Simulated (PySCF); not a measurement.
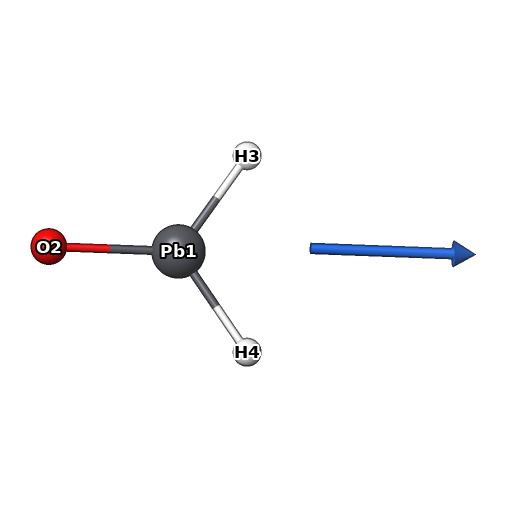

The arrow beside the molecule shows the direction of the dipole moment, from the negative to the positive end (its length means nothing). The computed structure is the end point of a PBE0/def2-TZVP with core potentials optimisation. Method: RKS-based PBE0, Pb def2-TZVP with ECP60, O def2-TZVP, H def2-TZVP; scalar-relativistic core potentials; density fitting (PySCF 2.14.0).

Question: How large is the dipole moment?

Answer: 4.22 D; it points from the side of O2 to the side of H3, H4 (the outermost atoms at the two ends).

Timing: the PySCF run behind this (4 atoms in its input) took 40 s of wall time on 2 threads of Arm Neoverse N1. The host was shared with other jobs, which can slow a run.
